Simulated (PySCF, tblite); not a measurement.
# BBrH4N2: Lewis adducts

What do calculations give for the Lewis adducts of BBrH4N2 (`NB(N)Br`)?

Programs: tblite 0.8.0 and PySCF 2.14.0, with routines of our own; each step states its level. All values are computed. Atoms count from 0.

### 1 The starting structure

8 atoms, charge 0, multiplicity 1; geometry from: start built from the parent or by distance geometry.

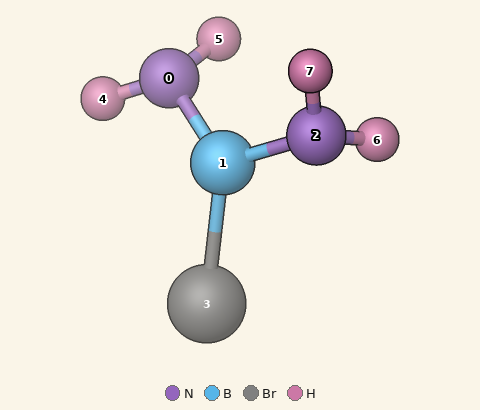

The starting geometry (nitrogen purple, boron blue, bromine grey, hydrogen pink).

### 2 Relaxing the molecule with GFN2-xTB

What the job is given:

```
{"job": {"kind": "relax", "xc": "GFN2-xTB", "basis": "xTB"}, "charge": 0, "multiplicity": 1}
N      1.096300    -0.449500     0.509900
B     -0.054700     0.527500     0.205400
N     -1.406200    -0.065900    -0.077300
Br     0.378300     2.314000    -0.568600
H      1.974800    -0.003800     0.774600
H      1.171800    -1.197100    -0.221200
H     -1.457800    -0.302300    -1.093300
H     -1.684400    -0.804000     0.576900
```

Started as:

```
$ OMP_NUM_THREADS=1 python redox_run.py task.json out
```

One launch serves the whole session: the jobs run in the order shown.

What it wrote:

```text
step      E/eV     max force
  0    -360.11286    2.662
  1    -360.42127    1.681
  2    -360.64887    2.297
  3    -360.71692    0.843
  4    -360.75931    0.691
  5    -360.84989    1.655
  6    -360.90787    1.282
  7    -361.11559    2.033
  8    -361.20777    0.867
  9    -361.26845    0.865
 10    -361.32168    1.128
 11    -361.34727    1.039
 12    -361.38587    0.428
 13    -361.40814    0.423
 14    -361.44218    0.524
 15    -361.46979    0.553
 16    -361.51939    0.577
 17    -361.54498    0.461
 18    -361.57637    0.435
 19    -361.59453    0.506
 20    -361.60951    0.508
 21    -361.62787    0.332
 22    -361.64562    0.545
 23    -361.65744    0.295
 24    -361.66033    0.120
 25    -361.66110    0.224
 26    -361.66216    0.104
 27    -361.66312    0.084
 28    -361.66364    0.081
 29    -361.66391    0.055
 30    -361.66410    0.044
 31    -361.66438    0.063
 32    -361.66462    0.066
 33    -361.66477    0.038
 34    -361.66483    0.018
 35    -361.66485    0.012
 36    -361.66486    0.009
```

Along the way: (not every step is listed)

| step | energy from step 0 (eV) | largest force (eV/Å) |
| --- | --- | --- |
| 0 | 0.0000 | 2.6616 |
| 1 | -0.3084 | 1.6814 |
| 2 | -0.5360 | 2.2966 |
| 3 | -0.6041 | 0.8434 |
| 4 | -0.6465 | 0.6907 |
| 5 | -0.7370 | 1.6552 |
| 6 | -0.7950 | 1.2822 |
| 7 | -1.0027 | 2.0334 |
| 8 | -1.0949 | 0.8669 |
| 10 | -1.2088 | 1.1283 |
| 12 | -1.2730 | 0.4282 |
| 14 | -1.3293 | 0.5240 |
| 16 | -1.4065 | 0.5773 |
| 18 | -1.4635 | 0.4355 |
| 20 | -1.4966 | 0.5077 |
| 22 | -1.5328 | 0.5455 |
| 24 | -1.5475 | 0.1200 |
| 26 | -1.5493 | 0.1038 |
| 28 | -1.5508 | 0.0811 |
| 30 | -1.5512 | 0.0436 |
| 31 | -1.5515 | 0.0633 |
| 32 | -1.5518 | 0.0662 |
| 33 | -1.5519 | 0.0378 |
| 34 | -1.5520 | 0.0184 |
| 35 | -1.5520 | 0.0123 |
| 36 | -1.5520 | 0.0093 |

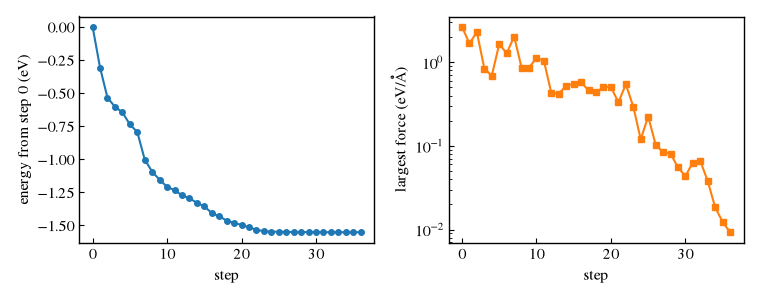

Energy and force, step by step.

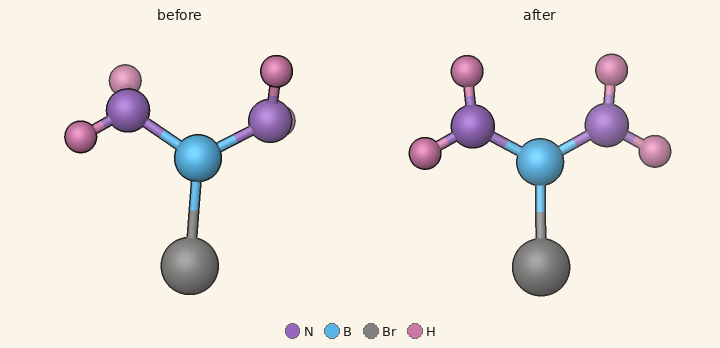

Before and after, at one scale.

Distances of close pairs at the start and the end, largest changes first:

| bond | before (Å) | after (Å) | change (Å) |
| --- | --- | --- | --- |
| N0–B1 | 1.540 | 1.397 | -0.143 |
| B1–N2 | 1.503 | 1.397 | -0.106 |
| B1–Br3 | 1.995 | 1.908 | -0.087 |
| N0–H5 | 1.048 | 1.004 | -0.045 |
| N2–H6 | 1.044 | 1.005 | -0.040 |
| N2–H7 | 1.025 | 1.004 | -0.021 |
| N0–H4 | 1.020 | 1.005 | -0.015 |

The end geometry stands in the next job.

### 3 Vibrational analysis with GFN2-xTB

What the job is given:

```
{"job": {"kind": "ir", "xc": "GFN2-xTB", "basis": "xTB"}, "charge": 0, "multiplicity": 1}
N      1.151684    -0.326176     0.412782
B      0.047922     0.375601    -0.077430
N     -1.212520    -0.199648    -0.254863
Br     0.273615     2.216128    -0.526914
H      2.056355     0.093548     0.535288
H      1.125365    -1.293862     0.678527
H     -1.999100     0.311309    -0.615226
H     -1.425206    -1.158076    -0.045814
```

What it wrote:

```text
mode    cm-1     km/mol
  1     266.7      4.93
  2     290.2      0.13
  3     416.6     14.58
  4     417.4     10.18
  5     459.1      0.10
  6     496.2     26.34
  7     506.6      1.40
  8     516.6    382.47
  9     814.1      2.98
 10     891.4     49.95
 11    1163.6    214.83
 12    1411.3    176.48
 13    1531.6     70.41
 14    1536.0    370.33
 15    3516.7     18.31
 16    3519.3      4.53
 17    3553.2      6.44
 18    3557.5      5.26
ZPE 148.720  H(298)-E 165.363  G(298)-E 74.229 kJ/mol  S 305.67 J/(mol K)
```

The strongest bands and the atoms that carry them (share of the mass-weighted mode):

| cm⁻¹ | km/mol | atoms |
| --- | --- | --- |
| 496 | 26.3 | H6 22 %, H4 21 %, H5 19 %, H7 17 % |
| 517 | 382.5 | H6 26 %, H4 26 %, H5 15 %, H7 14 % |
| 891 | 50.0 | N0 23 %, N2 23 %, H4 20 %, H6 20 % |
| 1164 | 214.8 | B1 56 %, N0 14 %, N2 14 % |
| 1411 | 176.5 | B1 57 %, H6 10 %, H4 10 % |
| 1532 | 70.4 | H6 24 %, H7 22 %, H4 21 %, H5 19 % |
| 1536 | 370.3 | H5 18 %, H4 17 %, H7 15 %, H6 14 % |
| 3517 | 18.3 | H4 29 %, H6 24 %, H5 24 %, H7 19 % |

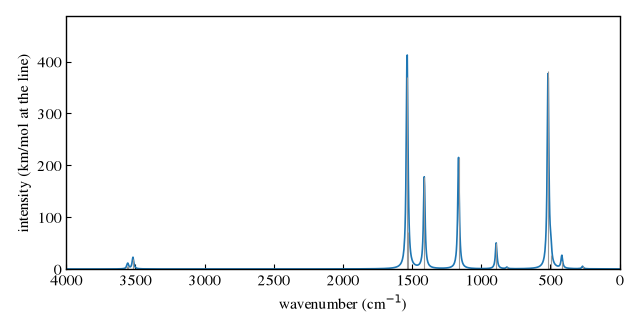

The infrared spectrum from these modes, unscaled. Lines are broadened to a width of 14 cm⁻¹ (Lorentzian).

### 4 Optimising the geometry at PBE0-D3(BJ)/ma-def2-SVP

The job, as its differences from that of step 3:

```diff
@@ -1,2 +1,2 @@
-{"job": {"kind": "ir", "xc": "GFN2-xTB", "basis": "xTB"}, "charge": 0, "multiplicity": 1}
+{"job": {"xc": "PBE0", "basis": "ma-def2-SVP", "d3": "d3bj", "grid": 1, "kind": "geom"}, "charge": 0, "multiplicity": 1}
 N      1.151684    -0.326176     0.412782
```

What it wrote:

```text
step   0  E = -2710.19723325  max force = 0.016547
step   1  E = -2710.19839263  max force = 0.003727
step   2  E = -2710.19842721  max force = 0.000292
step   3  E = -2710.19842871  max force = 0.000155
optimisation converged
```

It took 23 s on 1 thread of Arm Neoverse N1, shared host.

Along the way:

| step | energy from step 0 (eV) | largest force component (eV/Å) |
| --- | --- | --- |
| 0 | 0.0000 | 0.8509 |
| 1 | -0.0315 | 0.1917 |
| 2 | -0.0325 | 0.0150 |
| 3 | -0.0325 | 0.0080 |

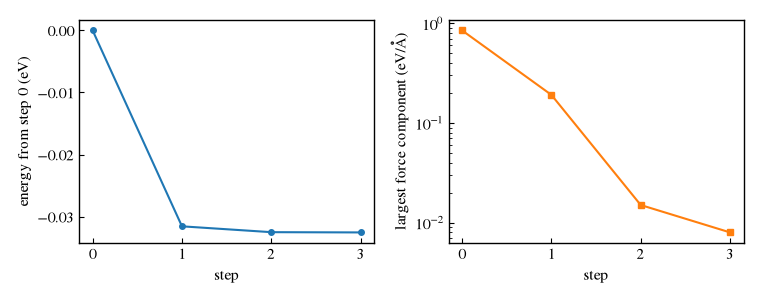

Energy and largest force along the relaxation.

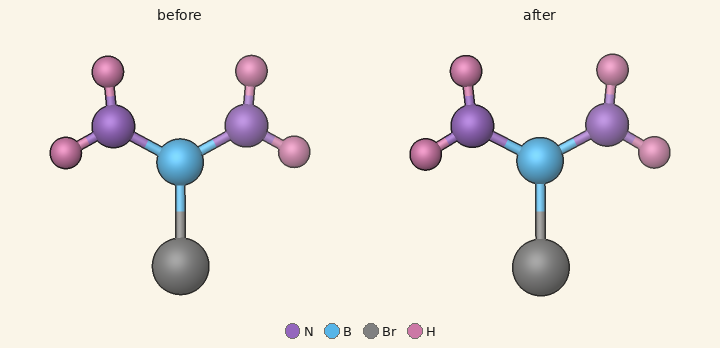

Before and after, at one scale.

Distances of close pairs at the start and the end, largest changes first:

| bond | before (Å) | after (Å) | change (Å) |
| --- | --- | --- | --- |
| B1–Br3 | 1.908 | 1.956 | +0.048 |
| B1–N2 | 1.397 | 1.407 | +0.010 |
| N0–B1 | 1.397 | 1.407 | +0.010 |
| N2–H7 | 1.004 | 1.011 | +0.007 |
| N0–H5 | 1.004 | 1.011 | +0.007 |
| N2–H6 | 1.005 | 1.009 | +0.005 |
| N0–H4 | 1.005 | 1.009 | +0.005 |

The next job starts from the end point, and lists it.

| at the end point | value |
| --- | --- |
| point group (found at 0.08 Å tolerance) | C2v |
| rotational constants (GHz, main isotopes) | 8.955, 2.888, 2.184 |
| dipole moment (D) | 3.15 |

### 5 Single point (BBrH₄N₂): wB97X-D3(BJ)/ma-def2-TZVP

Geometry: PBE0-D3(BJ)/ma-def2-SVP.

What the job is given:

```
{"job": {"kind": "sp", "xc": "wB97X", "basis": "ma-def2-TZVP", "d3": "d3bj", "grid": 2}, "charge": 0, "multiplicity": 1}
N      1.163467    -0.323129     0.439871
B      0.043191     0.355353    -0.073344
N     -1.226907    -0.214308    -0.276418
Br     0.269682     2.241543    -0.540063
H      2.056046     0.132241     0.561792
H      1.151654    -1.297409     0.708442
H     -1.999427     0.318700    -0.648029
H     -1.446357    -1.179103    -0.070316
```

What it wrote:

```text
coarse grid: 32640 points
cycle   1  E = -2711.0324450826  dE = -5.968e-01  |g| = 4.623e-01  |ddm| = 2.072e+00
cycle   2  E = -2711.0622975368  dE = -2.985e-02  |g| = 3.192e-01  |ddm| = 4.731e-01
cycle   3  E = -2711.0791285891  dE = -1.683e-02  |g| = 4.833e-02  |ddm| = 1.579e-01
cycle   4  E = -2711.0797580066  dE = -6.294e-04  |g| = 1.357e-02  |ddm| = 4.576e-02
cycle   5  E = -2711.0798176536  dE = -5.965e-05  |g| = 3.503e-03  |ddm| = 1.732e-02
cycle   6  E = -2711.0798220564  dE = -4.403e-06  |g| = 1.277e-03  |ddm| = 4.795e-03
final grid: 67760 points
cycle   7  E = -2711.0798142415  dE = -4.467e-07  |g| = 9.465e-04  |ddm| = 2.435e-03
cycle   8  E = -2711.0798143574  dE = -1.158e-07  |g| = 7.561e-04  |ddm| = 1.276e-03
cycle   9  E = -2711.0798144817  dE = -1.243e-07  |g| = 6.682e-05  |ddm| = 5.274e-04
cycle  10  E = -2711.0798144851  dE = -3.403e-09  |g| = 4.342e-05  |ddm| = 1.896e-04
converged SCF energy = -2711.0798144851
```

It took 10 s on 1 thread of Arm Neoverse N1, shared host; peak memory 0.72 GiB.

### 6 Optimising the geometry with GFN2-xTB

This step treats BBrH5N2−, `N[BH-](N)Br`.

What the job is given:

```
{"job": {"kind": "relax", "xc": "GFN2-xTB", "basis": "xTB"}, "charge": -1, "multiplicity": 1}
N      1.179700    -0.329200     0.434600
B      0.032500     0.364000    -0.096400
N     -1.209500    -0.221900    -0.273200
Br     0.267200     2.256200    -0.560700
H      2.052800     0.128400     0.573100
H      1.140700    -1.299100     0.699700
H     -1.999000     0.324500    -0.659000
H     -1.434900    -1.170100    -0.065300
H     -0.252400     1.045100     0.877000
```

What it wrote:

```text
step      E/eV     max force
  0    -376.90571    6.634
  1    -378.35015    3.984
  2    -379.66259    2.345
  3    -380.08481    1.609
  4    -380.25470    1.043
  5    -380.35660    1.034
  6    -380.41673    0.892
  7    -380.45189    0.802
  8    -380.50733    0.785
  9    -380.53784    0.434
 10    -380.55692    0.328
 11    -380.56313    0.258
 12    -380.56730    0.152
 13    -380.56987    0.161
 14    -380.57118    0.157
 15    -380.57222    0.116
 16    -380.57305    0.066
 17    -380.57351    0.058
 18    -380.57389    0.074
 19    -380.57448    0.104
 20    -380.57536    0.125
 21    -380.57632    0.112
 22    -380.57702    0.072
 23    -380.57741    0.054
 24    -380.57773    0.067
 25    -380.57828    0.106
 26    -380.57909    0.140
 27    -380.58003    0.138
 28    -380.58090    0.103
 29    -380.58179    0.100
 30    -380.58275    0.102
 31    -380.58388    0.114
 32    -380.58520    0.111
 33    -380.58661    0.094
 34    -380.58782    0.098
 35    -380.58849    0.077
 36    -380.58852    0.093
 37    -380.58875    0.056
 38    -380.58889    0.029
 39    -380.58895    0.026
 40    -380.58918    0.034
 41    -380.58946    0.057
 42    -380.58966    0.047
 43    -380.58978    0.022
 44    -380.58983    0.016
 45    -380.58985    0.012
 46    -380.58986    0.007
 47    -380.53674    1.199
 48    -380.58870    0.289
 49    -380.59406    0.235
 50    -380.59713    0.092
 51    -380.59752    0.081
 52    -380.59778    0.031
 53    -380.59789    0.033
 54    -380.59800    0.036
 55    -380.59813    0.043
 56    -380.59830    0.045
 57    -380.59851    0.062
 58    -380.59885    0.086
 59    -380.59938    0.096
 60    -380.60010    0.106
 61    -380.60092    0.093
 62    -380.60176    0.085
 63    -380.60283    0.129
 64    -380.60474    0.240
 65    -380.60700    0.281
 66    -380.60736    0.355
 67    -380.61012    0.170
 68    -380.61134    0.139
 69    -380.61434    0.192
 70    -380.61773    0.275
 71    -380.62301    0.246
 72    -380.62777    0.404
 73    -380.62894    0.256
 74    -380.63464    0.183
 75    -380.63626    0.166
 76    -380.63949    0.242
 77    -380.64213    0.155
 78    -380.64493    0.268
 79    -380.64844    0.221
 80    -380.64963    0.360
 81    -380.65331    0.122
 82    -380.65470    0.116
 83    -380.65590    0.155
 84    -380.65699    0.132
 85    -380.65981    0.120
 86    -380.66142    0.093
 87    -380.66259    0.137
 88    -380.66266    0.127
 89    -380.66350    0.083
 90    -380.66374    0.082
 91    -380.66409    0.055
 92    -380.66426    0.034
 93    -380.66447    0.032
 94    -380.66458    0.048
 95    -380.66466    0.022
 96    -380.66473    0.036
 97    -380.66478    0.017
 98    -380.66481    0.016
 99    -380.66483    0.016
100    -380.66492    0.029
101    -380.66505    0.052
102    -380.66528    0.074
103    -380.66556    0.072
104    -380.66578    0.040
105    -380.66592    0.050
106    -380.66601    0.048
107    -380.66609    0.031
108    -380.66613    0.020
109    -380.66616    0.010
110    -380.66618    0.011
111    -380.66619    0.009
```

Step by step: (not every step is listed)

| step | energy from step 0 (eV) | largest force (eV/Å) |
| --- | --- | --- |
| 0 | 0.0000 | 6.6345 |
| 1 | -1.4444 | 3.9840 |
| 2 | -2.7569 | 2.3446 |
| 3 | -3.1791 | 1.6086 |
| 4 | -3.3490 | 1.0431 |
| 5 | -3.4509 | 1.0335 |
| 6 | -3.5110 | 0.8919 |
| 7 | -3.5462 | 0.8016 |
| 8 | -3.6016 | 0.7852 |
| 17 | -3.6678 | 0.0580 |
| 26 | -3.6734 | 0.1398 |
| 35 | -3.6828 | 0.0767 |
| 44 | -3.6841 | 0.0161 |
| 53 | -3.6922 | 0.0328 |
| 62 | -3.6961 | 0.0846 |
| 71 | -3.7173 | 0.2457 |
| 80 | -3.7439 | 0.3601 |
| 89 | -3.7578 | 0.0826 |
| 98 | -3.7591 | 0.0159 |
| 106 | -3.7603 | 0.0481 |
| 107 | -3.7604 | 0.0309 |
| 108 | -3.7604 | 0.0204 |
| 109 | -3.7604 | 0.0104 |
| 110 | -3.7605 | 0.0107 |
| 111 | -3.7605 | 0.0085 |

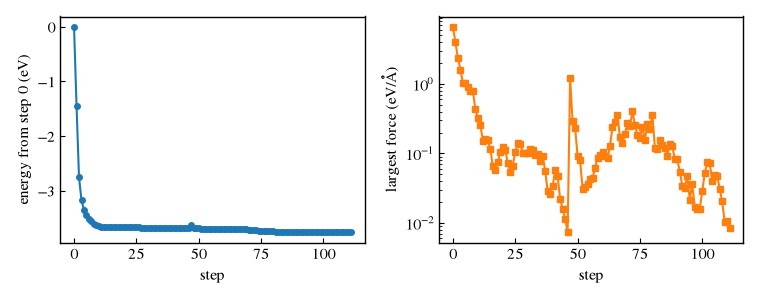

Energy and largest force along the relaxation.

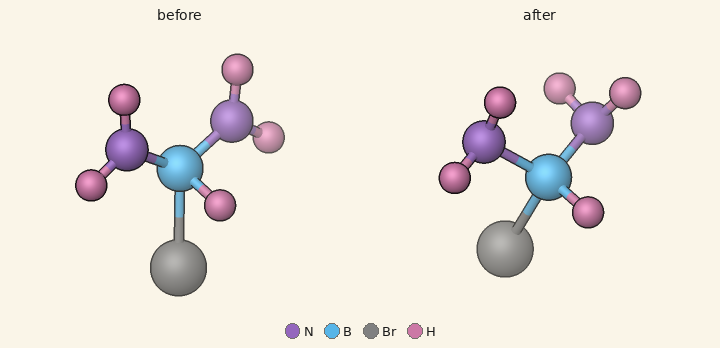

The geometry before (left) and after (right).

Distances of close pairs at the start and the end, largest changes first:

| bond | before (Å) | after (Å) | change (Å) |
| --- | --- | --- | --- |
| B1–N2 | 1.385 | 1.517 | +0.132 |
| N0–B1 | 1.442 | 1.535 | +0.094 |
| B1–Br3 | 1.962 | 2.048 | +0.085 |
| N2–H6 | 1.035 | 1.013 | -0.022 |
| N0–H4 | 0.995 | 1.015 | +0.020 |
| N2–H7 | 0.997 | 1.015 | +0.018 |
| N0–H5 | 1.006 | 1.015 | +0.009 |
| B1–H8 | 1.222 | 1.226 | +0.005 |

The final coordinates are the input of the step that follows.

### 7 Harmonic vibrations with GFN2-xTB

What the job is given:

```
{"job": {"kind": "ir", "xc": "GFN2-xTB", "basis": "xTB"}, "charge": -1, "multiplicity": 1}
N      1.107029    -0.361982     0.328836
B     -0.065580     0.616519     0.172200
N     -1.309286    -0.058666    -0.373534
Br     0.538967     1.982823    -1.228242
H      1.939075     0.085926     0.699590
H      0.875130    -1.123403     0.958242
H     -1.801161    -0.586333     0.337968
H     -1.075980    -0.707402    -1.118447
H     -0.333201     1.253608     1.185365
```

What it wrote:

```text
mode    cm-1     km/mol
  1     178.9     20.79
  2     190.3     45.52
  3     247.8      3.34
  4     255.0     33.95
  5     376.8     15.71
  6     453.5      9.38
  7     736.7     72.21
  8     749.9    211.36
  9     842.7     46.58
 10     907.6     81.76
 11     924.1     21.22
 12    1019.7     84.94
 13    1088.8    339.69
 14    1133.7    291.67
 15    1605.5     18.41
 16    1609.1     19.57
 17    2112.7    379.41
 18    3380.5     43.33
 19    3390.9     10.72
 20    3397.0    105.66
 21    3410.9    112.78
ZPE 167.549  H(298)-E 185.823  G(298)-E 88.924 kJ/mol  S 325.00 J/(mol K)
```

Which atoms move in the most intense modes:

| cm⁻¹ | km/mol | atoms |
| --- | --- | --- |
| 750 | 211.4 | H5 28 %, H4 25 %, N2 16 %, N0 12 % |
| 908 | 81.8 | B1 37 %, N0 18 %, H5 18 %, H8 14 % |
| 1020 | 84.9 | B1 31 %, H7 26 %, H4 13 %, N2 12 % |
| 1089 | 339.7 | H8 75 %, B1 14 % |
| 1134 | 291.7 | H8 54 %, B1 25 % |
| 2113 | 379.4 | H8 94 % |
| 3397 | 105.7 | H4 42 %, H5 31 %, H7 17 % |
| 3411 | 112.8 | H6 71 %, H7 20 % |

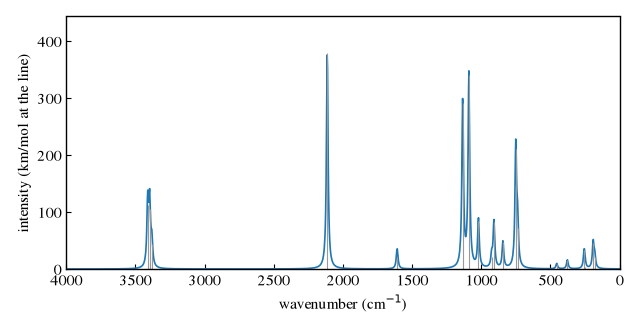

The infrared spectrum from these modes, unscaled. Lines are broadened to a width of 14 cm⁻¹ (Lorentzian).

[end of part 1 of 4]
